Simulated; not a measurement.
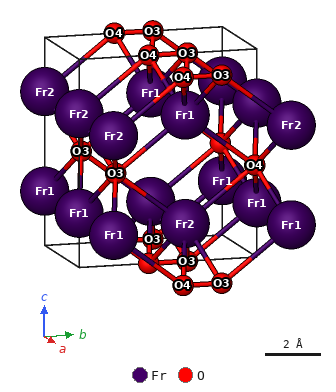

Starting structure of solid FrO (built on the CsO-type type) (coarse preliminary run). A ball-and-stick model of the conventional cell (2 times the calculation's cell), repeated 2 × 1 × 1 with one cell outlined, seen slightly off an axis. Lengths and directions refer to the drawn axes.

Case: volume 28.288 Å^3/atom.

All numbers below come from DFT PBEsol, scalar-relativistic, plane waves, PAW.

The input:
```yaml
crystal:
  lattice:
    - [-2.1606602783, 3.3848286609, 3.8679095819]
    - [2.1606602783, -3.3848286609, 3.8679095819]
    - [2.1606602783, 3.3848286609, -3.8679095819]
  atoms:
    - { symbol: Fr, position: [0.2606881248, 0.2606881248, 0.0] }
    - { symbol: Fr, position: [0.7393118752, 0.7393118752, 0.0] }
    - { symbol: O, position: [0.6084859152, 0.0, 0.6084859152] }
    - { symbol: O, position: [0.3915140848, 0.0, 0.3915140848] }
basis:
  ecutwfc: 600
  ecutrho_ratio: 5
kpoints:
  mp_grid: { grid: [6, 6, 6] }
hamiltonian:
  xc: pbesol
scf:
  occupations: { method: gaussian, width: 0.05 }
output:
  forces: true
  stress: true
  eigenvalues: true
relax:
  f_tol: 0.04
  max_steps: 40
  cell: { stress_tol: 0.4, fix: [volume] }
```

**Predict the outcome.**

Over 2 accepted moves (4 points after the start) the energy falls by 3.2 meV per atom. Largest force component: 0.49 eV/Å at the start, 0.012 eV/Å at the end. Pressure: −0.02 GPa at the start and −0.74 GPa at the end. The line search rejected the trial step at point 1 of the run, counted from 0. The SCF was repeated once at an unchanged geometry on a basis and grid sized afresh for the cell, which shifted the energy by less than 0.05 meV per atom at most. The largest moves relative to the cell, 0.034 Å, are those of Fr1 and Fr2. Fr2 goes along +c. By element the largest moves are Fr 0.034 Å, O 0.016 Å. The drawn cell changes at constant volume: a 4.321 → 4.334 Å (+0.3 %), b 6.770 → 6.728 Å (−0.6 %), c 7.736 → 7.761 Å (+0.3 %). Among the contacts that change: Fr1–O3 3.330 → 3.289 Å, Fr1–O3 (another image) 2.939 → 2.971 Å, O3–O4 1.469 → 1.491 Å. The space group stays Immm (No. 71).

History of the run:

| step | E − E(0), meV/atom | largest force component, eV/Å | pressure, GPa | note |
| --- | --- | --- | --- | --- |
| 0 | 0.00 | 0.4877 | -0.02 |  |
| 1 | 4.98 | 0.3574 | -1.10 | rejected |
| 2 | -3.03 | 0.1394 | -0.67 |  |
| 3 | -3.24 | 0.0123 | -0.74 |  |
| 4 | -3.23 | 0.0125 | -0.74 | same geometry, new basis |

The structure at the end:

```xyz
4
Lattice="-2.1669 3.3640 3.8807 2.1669 -3.3640 3.8807 2.1669 3.3640 -3.8807" Properties=species:S:1:pos:R:3 pbc="T T T"
Fr    0.0000    0.0000    1.9895
Fr    2.1669    3.3640    1.8912
O     2.1669    0.7455    3.8807
O     0.0000    2.6185    0.0000
```

The PBEsol fixed-volume relaxation behind this (4 atoms in its input) took 40 s of wall time on 4 threads (processor not recorded). The program was a development build.
